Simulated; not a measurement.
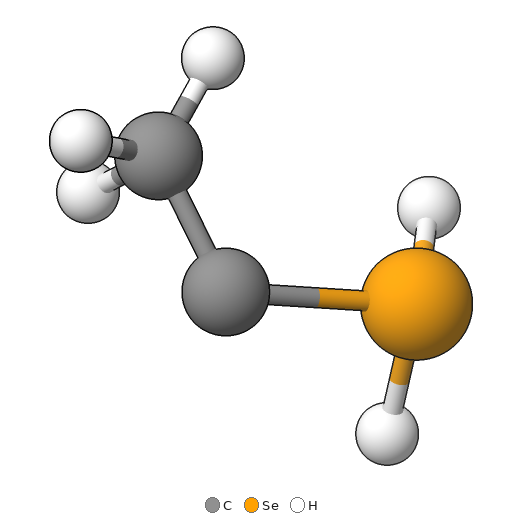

The species has charge +1 and is a spin singlet. The geometry was computed by an optimisation with PBE0-D4/def2-TZVP. No frequency run is at hand to confirm it as a minimum. Level of theory: RKS PBE0-D4/def2-TZVPP.

### What is the dispersion correction?

−9.1 kJ/mol.

### Give the LUMO energy (Kohn–Sham orbital) at this level.

−8.56 eV.

### Estimate the HOMO energy (Kohn–Sham orbital).

−12.73 eV.

Run time: the PBE0-D4/def2-TZVPP run behind this (8 atoms in its input) needed 2.8 s of wall time on 2 threads of Arm Neoverse V2. The host was shared, and the program was a development build.
